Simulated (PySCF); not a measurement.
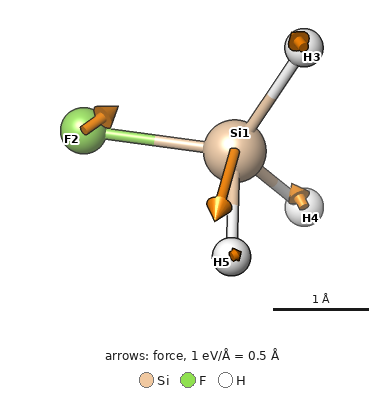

Starting geometry of SiH$_{3}$F with the computed forces as orange arrows. Style: ball-and-stick. Shown from a free direction.

Computed with RKS PBE0-D4/def2-TZVP, density fitting (PySCF 2.14.0). 

Question: Is this structure relaxed? If not, where do the atoms go?

Answer: It isn't relaxed: the largest force vector, on Si1, is 2.07 eV/Å. The final displacements follow the starting forces only in part (cosine between the two patterns 0.78). The largest move after the best rigid fit is that of F2, 0.13 Å. Largest moves by element: F 0.13 Å, Si 0.12 Å, H 0.11 Å. Among the contacts that change: Si1–F2 1.617 → 1.600 Å, Si1–H5 1.499 → 1.482 Å, Si1–H3 1.487 → 1.482 Å. Bond angles that change, for instance: F2–Si1–H5 99.1° → 108.3°, F2–Si1–H3 116.2° → 108.3°, H3–Si1–H5 103.7° → 110.6°. After 9 geometry steps the energy has fallen by 5.51 kcal/mol. Cost: 20 s on 4 threads of Arm Neoverse V2, on a shared host.
